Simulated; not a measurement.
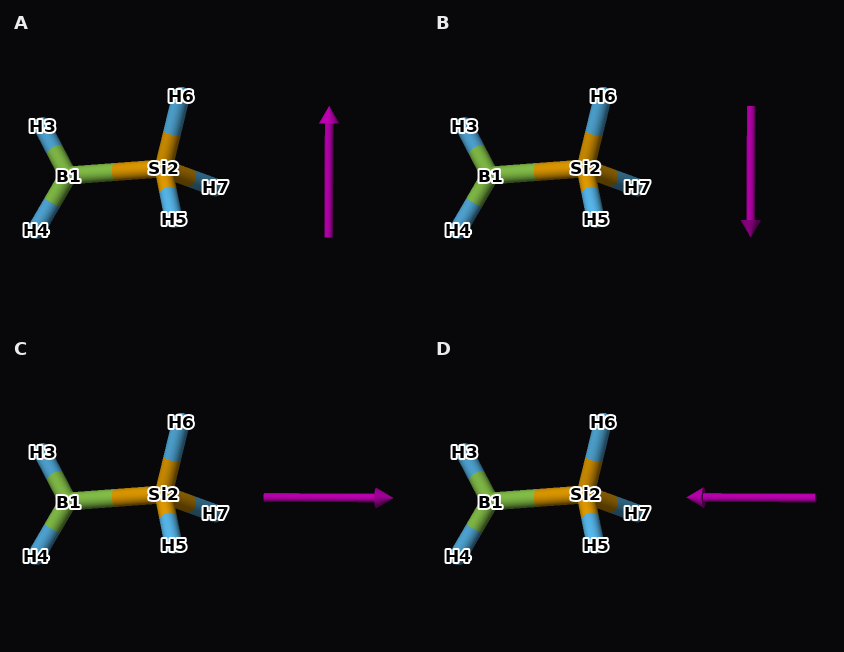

The same molecule four times, each with an arrow. Computed geometry: PBE0-D4/def2-TZVP optimisation. Method: RKS PBE0-D4/def2-TZVP.

**Which arrow points along the dipole moment, from the negative to the positive end?**

D. The dipole moment is 0.37 D; it points from the side of H7 to the side of H3, H4 (the outermost atoms at the two ends).

Run time: the PBE0-D4/def2-TZVP relaxation behind this (7 atoms in its input) took 7.5 s of wall time on 4 threads of Arm Neoverse V1. The host was shared with other jobs. The program was a development build.
